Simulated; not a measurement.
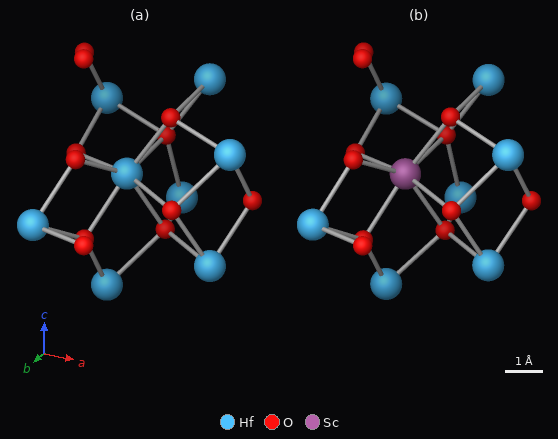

Left: perfect HfO$_{2}$. Right: the same region with one point defect, after relaxing the atoms in a supercell of 96 sites. Style: ball-and-stick. Shown: the atoms within 3.8 Å of one point, from a free direction.

All numbers below come from an electronic-structure code, DFT, PBEsol, PAW, plane waves. (plane-wave cutoff 420 eV; k-point mesh 1 × 1 × 1; mesh shifted by (0.25, 0.25, 0.25); no spin polarisation) Fermi-Dirac smearing of 0.01 eV. A uniform background neutralises the charged cell. The axes drawn are those of the host's conventional cell.

Question: What kind of defect was made?

Answer: A hafnium atom is replaced by scandium.

The charge state of the cell is −1.

Question: What does the relaxation do around it?

Answer: In the host the Hf atom has 7 O at 2.04 to 2.23 Å; the Sc atom ends with 7 O at 2.05 to 2.29 Å. Of the host's atoms, an oxygen atom moves furthest from its site, by 0.05 Å.

Limits of the set-up: the cell is charged, on a uniform background, and energies carry no finite-size correction.

Cost: the PBEsol relaxation behind this (96 atoms in its input) took 5.7 s on one NVIDIA GB200 GPU, with 8 threads of Arm Neoverse V2. The machine was shared with other jobs. The program was a development build.
